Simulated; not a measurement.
Molecular dynamics of TaH$_{3}$O$_{2}$F$_{4}$ (part 1 of 4)

- system: TaH$_{3}$O$_{2}$F$_{4}$
- method: RHF/def2-SVP

It belongs to a series of runs on one base structure; here: dynamics from the highest image of the converged band. Figures and captions count atoms from 1; the log counts them from 0 in places.

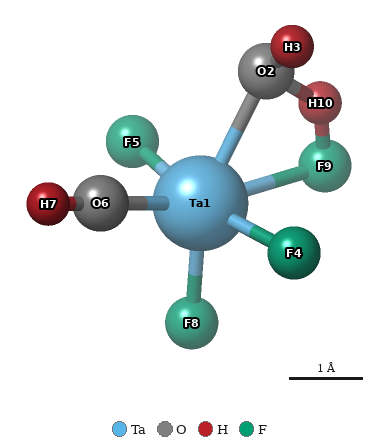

Figure 1. The starting structure (ball-and-stick view, seen at a tilt; atoms are numbered from 1 in the order of the input). Sticks mark near contacts. Bond lengths as drawn: F–H 1.09 Å, F–Ta 1.86 to 2.17 Å, H–O 0.94 to 1.26 Å and O–Ta 1.83 to 2.07 Å.

### Summary

```csv
quantity,value
outcome,finished
mean temperature over the second half,706 K
trajectory,"168 steps, 84 fs"
ensemble,nve
temperature in the input,100.0 K
time step,0.5 fs
potential energy (last step),−16476.1896 eV
mean-field energy (last step),−16476.1896 eV
largest force (length of the vector) (last step),4.131 eV/Å
hardware,"2 threads of Intel Xeon @ 2.50GHz (Skylake/Cascade Lake), 32 GiB of memory available, shared host"
wall time,12 min (CPU time 22 min)
peak memory,0.35 GiB
```

So short a trajectory is not equilibrated.

### Input file
```yaml
crystal:
  periodic: [false, false, false]
  atoms:
    - { symbol: Ta, position_ang: [-0.080978, -0.271929, 0.23682] }
    - { symbol: O, position_ang: [1.962627, -0.029407, 0.461598] }
    - { symbol: H, position_ang: [2.435724, 0.472213, 1.110067] }
    - { symbol: F, position_ang: [-0.116105, -0.297968, 2.12838] }
    - { symbol: F, position_ang: [0.258061, -0.550296, -1.591617] }
    - { symbol: O, position_ang: [-0.671942, 1.456963, 0.071914] }
    - { symbol: H, position_ang: [-0.991553, 2.33682, -0.032978] }
    - { symbol: F, position_ang: [-1.626711, -1.309001, 0.169231] }
    - { symbol: F, position_ang: [1.125475, -2.062275, 0.452952] }
    - { symbol: H, position_ang: [1.884301, -1.28922, 0.526632] }
basis:
  gaussian: { orbitals: def2-SVP }
hamiltonian:
  xc: hf
md:
  timestep: 0.5
  n_steps: 168
  ensemble: nve
  temperature: 100.0
  initial_velocities: maxwell_boltzmann
  seed: 11195
```

Run as:
```bash
dft run input.yaml --threads 2 --pin off --max-ram 3072MiB --backend cpu --events-out ev --progress --plain --runs-dir out
```

### Output
```
Engine: dft, x86_64-unknown-linux-gnu
Functional definition: HF
  exchange = exact_x
  correlation = 0
1342 factors; integrals over basis functions are off by at most 4.3e-4 eV
mean field evaluation 1: about -16467.3989 eV, gradient 6.9e1 eV
mean field evaluation 2: about -16467.5662 eV, gradient 6.9e1 eV
mean field evaluation 4: about -16475.6778 eV, gradient 3.8e0 eV
mean field evaluation 8: about -16475.7480 eV, gradient 2.7e-1 eV
mean field -16475.74839366 eV, -605.4725858036 hartree, gradient 7.4e-6 eV, S^2 0.000000; 0 other end points of the search recorded, 0 dependent functions left out
the calculation of the forces begins
reference -16475.74839366 eV, -605.4725858036 hartree; 34, 34 occupied and 97, 97 virtual orbitals, 1342 factors
md step     0: t =     0.00 fs  T =   100.0 K  F+E_penalty+E_count = -16475.74839366 eV  E_kin = 0.103408 eV  conserved = -16475.64498566 eV  (43 SCF iters)
these checks for a lower state are left out or cut short: starts, cluster_reference, orbital_swaps, neighbouring_geometries, increment
1342 factors; integrals over basis functions are off by at most 4.2e-4 eV
mean field evaluation 16: about -16475.4093 eV, gradient 2.7e0 eV
mean field -16475.74627879 eV, -605.4725080837 hartree, gradient 1.7e-5 eV, S^2 0.000000; 0 other end points of the search recorded, 0 dependent functions left out
the calculation of the forces begins
reference -16475.74627879 eV, -605.4725080837 hartree; 34, 34 occupied and 97, 97 virtual orbitals, 1342 factors
md step     1: t =     0.50 fs  T =    98.0 K  F+E_penalty+E_count = -16475.74627879 eV  E_kin = 0.101377 eV  conserved = -16475.64490144 eV  (40 SCF iters)
[... from here on the SCF iterations and repeated set-up lines of each step are left out, up to the last step ...]
md step     2: t =     1.00 fs  T =    93.4 K  F+E_penalty+E_count = -16475.74126043 eV  E_kin = 0.096544 eV  conserved = -16475.64471671 eV  (40 SCF iters)
md step     3: t =     1.50 fs  T =    88.6 K  F+E_penalty+E_count = -16475.73616195 eV  E_kin = 0.091622 eV  conserved = -16475.64454001 eV  (40 SCF iters)
md step     4: t =     2.00 fs  T =    86.3 K  F+E_penalty+E_count = -16475.73370038 eV  E_kin = 0.089230 eV  conserved = -16475.64447024 eV  (40 SCF iters)
md step     5: t =     2.50 fs  T =    87.4 K  F+E_penalty+E_count = -16475.73495418 eV  E_kin = 0.090411 eV  conserved = -16475.64454277 eV  (40 SCF iters)
md step     6: t =     3.00 fs  T =    91.0 K  F+E_penalty+E_count = -16475.73881038 eV  E_kin = 0.094098 eV  conserved = -16475.64471236 eV  (40 SCF iters)
md step     7: t =     3.50 fs  T =    94.6 K  F+E_penalty+E_count = -16475.74266095 eV  E_kin = 0.097781 eV  conserved = -16475.64488024 eV  (40 SCF iters)
md step     8: t =     4.00 fs  T =    95.7 K  F+E_penalty+E_count = -16475.74393519 eV  E_kin = 0.098988 eV  conserved = -16475.64494685 eV  (40 SCF iters)
md step     9: t =     4.50 fs  T =    93.6 K  F+E_penalty+E_count = -16475.74164335 eV  E_kin = 0.096779 eV  conserved = -16475.64486436 eV  (40 SCF iters)
md step    10: t =     5.00 fs  T =    89.4 K  F+E_penalty+E_count = -16475.73710127 eV  E_kin = 0.092433 eV  conserved = -16475.64466840 eV  (40 SCF iters)
md step    11: t =     5.50 fs  T =    86.0 K  F+E_penalty+E_count = -16475.73335333 eV  E_kin = 0.088885 eV  conserved = -16475.64446843 eV  (41 SCF iters)
md step    12: t =     6.00 fs  T =    86.2 K  F+E_penalty+E_count = -16475.73347843 eV  E_kin = 0.089093 eV  conserved = -16475.64438507 eV  (41 SCF iters)
md step    13: t =     6.50 fs  T =    91.2 K  F+E_penalty+E_count = -16475.73875992 eV  E_kin = 0.094296 eV  conserved = -16475.64446431 eV  (40 SCF iters)
md step    14: t =     7.00 fs  T =   100.0 K  F+E_penalty+E_count = -16475.74800098 eV  E_kin = 0.103362 eV  conserved = -16475.64463890 eV  (40 SCF iters)
md step    15: t =     7.50 fs  T =   110.0 K  F+E_penalty+E_count = -16475.75854703 eV  E_kin = 0.113771 eV  conserved = -16475.64477603 eV  (40 SCF iters)
md step    16: t =     8.00 fs  T =   119.5 K  F+E_penalty+E_count = -16475.76830621 eV  E_kin = 0.123535 eV  conserved = -16475.64477162 eV  (40 SCF iters)
md step    17: t =     8.50 fs  T =   128.4 K  F+E_penalty+E_count = -16475.77736588 eV  E_kin = 0.132753 eV  conserved = -16475.64461300 eV  (39 SCF iters)
md step    18: t =     9.00 fs  T =   139.1 K  F+E_penalty+E_count = -16475.78820911 eV  E_kin = 0.143825 eV  conserved = -16475.64438405 eV  (40 SCF iters)
md step    19: t =     9.50 fs  T =   155.0 K  F+E_penalty+E_count = -16475.80446517 eV  E_kin = 0.160249 eV  conserved = -16475.64421593 eV  (40 SCF iters)
md step    20: t =    10.00 fs  T =   178.6 K  F+E_penalty+E_count = -16475.82892363 eV  E_kin = 0.184698 eV  conserved = -16475.64422538 eV  (40 SCF iters)
md step    21: t =    10.50 fs  T =   210.1 K  F+E_penalty+E_count = -16475.86178152 eV  E_kin = 0.217311 eV  conserved = -16475.64447081 eV  (68 SCF iters)
md step    22: t =    11.00 fs  T =   246.5 K  F+E_penalty+E_count = -16475.89982539 eV  E_kin = 0.254885 eV  conserved = -16475.64494014 eV  (40 SCF iters)
md step    23: t =    11.50 fs  T =   281.6 K  F+E_penalty+E_count = -16475.93676806 eV  E_kin = 0.291221 eV  conserved = -16475.64554726 eV  (40 SCF iters)
md step    24: t =    12.00 fs  T =   308.2 K  F+E_penalty+E_count = -16475.96477685 eV  E_kin = 0.318671 eV  conserved = -16475.64610547 eV  (40 SCF iters)
md step    25: t =    12.50 fs  T =   320.3 K  F+E_penalty+E_count = -16475.97747009 eV  E_kin = 0.331168 eV  conserved = -16475.64630178 eV  (39 SCF iters)
md step    26: t =    13.00 fs  T =   317.8 K  F+E_penalty+E_count = -16475.97447522 eV  E_kin = 0.328665 eV  conserved = -16475.64581003 eV  (39 SCF iters)
md step    27: t =    13.50 fs  T =   310.3 K  F+E_penalty+E_count = -16475.96555156 eV  E_kin = 0.320876 eV  conserved = -16475.64467567 eV  (40 SCF iters)
md step    28: t =    14.00 fs  T =   314.5 K  F+E_penalty+E_count = -16475.96886347 eV  E_kin = 0.325199 eV  conserved = -16475.64366473 eV  (40 SCF iters)
md step    29: t =    14.50 fs  T =   343.9 K  F+E_penalty+E_count = -16475.99937607 eV  E_kin = 0.355569 eV  conserved = -16475.64380712 eV  (40 SCF iters)
md step    30: t =    15.00 fs  T =   395.9 K  F+E_penalty+E_count = -16476.05457848 eV  E_kin = 0.409351 eV  conserved = -16475.64522716 eV  (40 SCF iters)
md step    31: t =    15.50 fs  T =   451.0 K  F+E_penalty+E_count = -16476.11324969 eV  E_kin = 0.466385 eV  conserved = -16475.64686468 eV  (40 SCF iters)
md step    32: t =    16.00 fs  T =   486.5 K  F+E_penalty+E_count = -16476.15066719 eV  E_kin = 0.503072 eV  conserved = -16475.64759567 eV  (40 SCF iters)
md step    33: t =    16.50 fs  T =   491.2 K  F+E_penalty+E_count = -16476.15512227 eV  E_kin = 0.507960 eV  conserved = -16475.64716227 eV  (40 SCF iters)
md step    34: t =    17.00 fs  T =   470.4 K  F+E_penalty+E_count = -16476.13243492 eV  E_kin = 0.486411 eV  conserved = -16475.64602364 eV  (40 SCF iters)
md step    35: t =    17.50 fs  T =   439.9 K  F+E_penalty+E_count = -16476.09965880 eV  E_kin = 0.454869 eV  conserved = -16475.64478939 eV  (40 SCF iters)
md step    36: t =    18.00 fs  T =   417.8 K  F+E_penalty+E_count = -16476.07588270 eV  E_kin = 0.432001 eV  conserved = -16475.64388134 eV  (40 SCF iters)
md step    37: t =    18.50 fs  T =   417.7 K  F+E_penalty+E_count = -16476.07544395 eV  E_kin = 0.431957 eV  conserved = -16475.64348683 eV  (40 SCF iters)
md step    38: t =    19.00 fs  T =   445.8 K  F+E_penalty+E_count = -16476.10466677 eV  E_kin = 0.461025 eV  conserved = -16475.64364159 eV  (40 SCF iters)
md step    39: t =    19.50 fs  T =   499.8 K  F+E_penalty+E_count = -16476.16110044 eV  E_kin = 0.516784 eV  conserved = -16475.64431651 eV  (40 SCF iters)
md step    40: t =    20.00 fs  T =   569.2 K  F+E_penalty+E_count = -16476.23404785 eV  E_kin = 0.588615 eV  conserved = -16475.64543331 eV  (40 SCF iters)
md step    41: t =    20.50 fs  T =   637.7 K  F+E_penalty+E_count = -16476.30617794 eV  E_kin = 0.659401 eV  conserved = -16475.64677669 eV  (40 SCF iters)
md step    42: t =    21.00 fs  T =   686.3 K  F+E_penalty+E_count = -16476.35749786 eV  E_kin = 0.709663 eV  conserved = -16475.64783467 eV  (40 SCF iters)
md step    43: t =    21.50 fs  T =   702.0 K  F+E_penalty+E_count = -16476.37373452 eV  E_kin = 0.725946 eV  conserved = -16475.64778818 eV  (40 SCF iters)
md step    44: t =    22.00 fs  T =   688.8 K  F+E_penalty+E_count = -16476.35837233 eV  E_kin = 0.712260 eV  conserved = -16475.64611231 eV  (40 SCF iters)
md step    45: t =    22.50 fs  T =   672.1 K  F+E_penalty+E_count = -16476.33870215 eV  E_kin = 0.694965 eV  conserved = -16475.64373683 eV  (40 SCF iters)
md step    46: t =    23.00 fs  T =   684.2 K  F+E_penalty+E_count = -16476.35042871 eV  E_kin = 0.707491 eV  conserved = -16475.64293779 eV  (40 SCF iters)
md step    47: t =    23.50 fs  T =   735.4 K  F+E_penalty+E_count = -16476.40511692 eV  E_kin = 0.760415 eV  conserved = -16475.64470189 eV  (40 SCF iters)
md step    48: t =    24.00 fs  T =   802.2 K  F+E_penalty+E_count = -16476.47676874 eV  E_kin = 0.829524 eV  conserved = -16475.64724506 eV  (40 SCF iters)
md step    49: t =    24.50 fs  T =   849.3 K  F+E_penalty+E_count = -16476.52664883 eV  E_kin = 0.878253 eV  conserved = -16475.64839615 eV  (40 SCF iters)
md step    50: t =    25.00 fs  T =   858.0 K  F+E_penalty+E_count = -16476.53503307 eV  E_kin = 0.887246 eV  conserved = -16475.64778748 eV  (40 SCF iters)
md step    51: t =    25.50 fs  T =   833.9 K  F+E_penalty+E_count = -16476.50864439 eV  E_kin = 0.862331 eV  conserved = -16475.64631363 eV  (40 SCF iters)
md step    52: t =    26.00 fs  T =   796.7 K  F+E_penalty+E_count = -16476.46869092 eV  E_kin = 0.823813 eV  conserved = -16475.64487756 eV  (40 SCF iters)
md step    53: t =    26.50 fs  T =   767.0 K  F+E_penalty+E_count = -16476.43708990 eV  E_kin = 0.793161 eV  conserved = -16475.64392910 eV  (40 SCF iters)
md step    54: t =    27.00 fs  T =   759.3 K  F+E_penalty+E_count = -16476.42880477 eV  E_kin = 0.785221 eV  conserved = -16475.64358369 eV  (40 SCF iters)
md step    55: t =    27.50 fs  T =   779.0 K  F+E_penalty+E_count = -16476.44938769 eV  E_kin = 0.805550 eV  conserved = -16475.64383818 eV  (40 SCF iters)
md step    56: t =    28.00 fs  T =   822.1 K  F+E_penalty+E_count = -16476.49476579 eV  E_kin = 0.850093 eV  conserved = -16475.64467308 eV  (68 SCF iters)
md step    57: t =    28.50 fs  T =   875.9 K  F+E_penalty+E_count = -16476.55174479 eV  E_kin = 0.905740 eV  conserved = -16475.64600432 eV  (40 SCF iters)
md step    58: t =    29.00 fs  T =   921.1 K  F+E_penalty+E_count = -16476.59995954 eV  E_kin = 0.952469 eV  conserved = -16475.64749059 eV  (39 SCF iters)
md step    59: t =    29.50 fs  T =   937.7 K  F+E_penalty+E_count = -16476.61801521 eV  E_kin = 0.969694 eV  conserved = -16475.64832159 eV  (40 SCF iters)
md step    60: t =    30.00 fs  T =   917.5 K  F+E_penalty+E_count = -16476.59623073 eV  E_kin = 0.948779 eV  conserved = -16475.64745212 eV  (40 SCF iters)
md step    61: t =    30.50 fs  T =   876.4 K  F+E_penalty+E_count = -16476.55108295 eV  E_kin = 0.906242 eV  conserved = -16475.64484132 eV  (40 SCF iters)
md step    62: t =    31.00 fs  T =   851.5 K  F+E_penalty+E_count = -16476.52314863 eV  E_kin = 0.880516 eV  conserved = -16475.64263231 eV  (40 SCF iters)
md step    63: t =    31.50 fs  T =   871.9 K  F+E_penalty+E_count = -16476.54491892 eV  E_kin = 0.901602 eV  conserved = -16475.64331656 eV  (40 SCF iters)
md step    64: t =    32.00 fs  T =   928.4 K  F+E_penalty+E_count = -16476.60628892 eV  E_kin = 0.960032 eV  conserved = -16475.64625707 eV  (40 SCF iters)
md step    65: t =    32.50 fs  T =   981.4 K  F+E_penalty+E_count = -16476.66340824 eV  E_kin = 1.014837 eV  conserved = -16475.64857106 eV  (40 SCF iters)
md step    66: t =    33.00 fs  T =   996.7 K  F+E_penalty+E_count = -16476.67940924 eV  E_kin = 1.030634 eV  conserved = -16475.64877493 eV  (40 SCF iters)
md step    67: t =    33.50 fs  T =   967.5 K  F+E_penalty+E_count = -16476.64793791 eV  E_kin = 1.000474 eV  conserved = -16475.64746431 eV  (40 SCF iters)
md step    68: t =    34.00 fs  T =   909.9 K  F+E_penalty+E_count = -16476.58670955 eV  E_kin = 0.940933 eV  conserved = -16475.64577614 eV  (40 SCF iters)
md step    69: t =    34.50 fs  T =   847.6 K  F+E_penalty+E_count = -16476.52094191 eV  E_kin = 0.876512 eV  conserved = -16475.64442984 eV  (40 SCF iters)
md step    70: t =    35.00 fs  T =   800.6 K  F+E_penalty+E_count = -16476.47162929 eV  E_kin = 0.827932 eV  conserved = -16475.64369777 eV  (40 SCF iters)
md step    71: t =    35.50 fs  T =   780.2 K  F+E_penalty+E_count = -16476.45044155 eV  E_kin = 0.806794 eV  conserved = -16475.64364778 eV  (40 SCF iters)
md step    72: t =    36.00 fs  T =   787.1 K  F+E_penalty+E_count = -16476.45817936 eV  E_kin = 0.813890 eV  conserved = -16475.64428974 eV  (40 SCF iters)
md step    73: t =    36.50 fs  T =   811.4 K  F+E_penalty+E_count = -16476.48465510 eV  E_kin = 0.839094 eV  conserved = -16475.64556139 eV  (40 SCF iters)
md step    74: t =    37.00 fs  T =   834.6 K  F+E_penalty+E_count = -16476.51019891 eV  E_kin = 0.863028 eV  conserved = -16475.64717092 eV  (40 SCF iters)
md step    75: t =    37.50 fs  T =   834.3 K  F+E_penalty+E_count = -16476.51108046 eV  E_kin = 0.862705 eV  conserved = -16475.64837528 eV  (40 SCF iters)
md step    76: t =    38.00 fs  T =   796.4 K  F+E_penalty+E_count = -16476.47161580 eV  E_kin = 0.823576 eV  conserved = -16475.64803948 eV  (40 SCF iters)
md step    77: t =    38.50 fs  T =   730.2 K  F+E_penalty+E_count = -16476.40070317 eV  E_kin = 0.755098 eV  conserved = -16475.64560552 eV  (40 SCF iters)
md step    78: t =    39.00 fs  T =   672.0 K  F+E_penalty+E_count = -16476.33756925 eV  E_kin = 0.694933 eV  conserved = -16475.64263587 eV  (40 SCF iters)
md step    79: t =    39.50 fs  T =   662.1 K  F+E_penalty+E_count = -16476.32677418 eV  E_kin = 0.684652 eV  conserved = -16475.64212213 eV  (40 SCF iters)
md step    80: t =    40.00 fs  T =   707.0 K  F+E_penalty+E_count = -16476.37576418 eV  E_kin = 0.731057 eV  conserved = -16475.64470706 eV  (40 SCF iters)
md step    81: t =    40.50 fs  T =   772.1 K  F+E_penalty+E_count = -16476.44611914 eV  E_kin = 0.798412 eV  conserved = -16475.64770729 eV  (40 SCF iters)
md step    82: t =    41.00 fs  T =   814.5 K  F+E_penalty+E_count = -16476.49103801 eV  E_kin = 0.842265 eV  conserved = -16475.64877251 eV  (40 SCF iters)
md step    83: t =    41.50 fs  T =   815.0 K  F+E_penalty+E_count = -16476.49072182 eV  E_kin = 0.842817 eV  conserved = -16475.64790444 eV  (40 SCF iters)
md step    84: t =    42.00 fs  T =   782.3 K  F+E_penalty+E_count = -16476.45518874 eV  E_kin = 0.808951 eV  conserved = -16475.64623798 eV  (40 SCF iters)
md step    85: t =    42.50 fs  T =   738.7 K  F+E_penalty+E_count = -16476.40853637 eV  E_kin = 0.763840 eV  conserved = -16475.64469674 eV  (40 SCF iters)
md step    86: t =    43.00 fs  T =   706.6 K  F+E_penalty+E_count = -16476.37439699 eV  E_kin = 0.730685 eV  conserved = -16475.64371172 eV  (40 SCF iters)
md step    87: t =    43.50 fs  T =   701.0 K  F+E_penalty+E_count = -16476.36830801 eV  E_kin = 0.724880 eV  conserved = -16475.64342758 eV  (40 SCF iters)
md step    88: t =    44.00 fs  T =   726.1 K  F+E_penalty+E_count = -16476.39476344 eV  E_kin = 0.750872 eV  conserved = -16475.64389191 eV  (40 SCF iters)
md step    89: t =    44.50 fs  T =   774.8 K  F+E_penalty+E_count = -16476.44629761 eV  E_kin = 0.801206 eV  conserved = -16475.64509198 eV  (40 SCF iters)
md step    90: t =    45.00 fs  T =   829.0 K  F+E_penalty+E_count = -16476.50407598 eV  E_kin = 0.857245 eV  conserved = -16475.64683112 eV  (40 SCF iters)
md step    91: t =    45.50 fs  T =   863.9 K  F+E_penalty+E_count = -16476.54185029 eV  E_kin = 0.893373 eV  conserved = -16475.64847687 eV  (68 SCF iters)
md step    92: t =    46.00 fs  T =   858.6 K  F+E_penalty+E_count = -16476.53668959 eV  E_kin = 0.887851 eV  conserved = -16475.64883897 eV  (40 SCF iters)
md step    93: t =    46.50 fs  T =   812.4 K  F+E_penalty+E_count = -16476.48701096 eV  E_kin = 0.840137 eV  conserved = -16475.64687371 eV  (41 SCF iters)
md step    94: t =    47.00 fs  T =   756.6 K  F+E_penalty+E_count = -16476.42587002 eV  E_kin = 0.782394 eV  conserved = -16475.64347566 eV  (41 SCF iters)
md step    95: t =    47.50 fs  T =   737.9 K  F+E_penalty+E_count = -16476.40487386 eV  E_kin = 0.763023 eV  conserved = -16475.64185083 eV  (41 SCF iters)
md step    96: t =    48.00 fs  T =   777.6 K  F+E_penalty+E_count = -16476.44788404 eV  E_kin = 0.804072 eV  conserved = -16475.64381254 eV  (40 SCF iters)
```
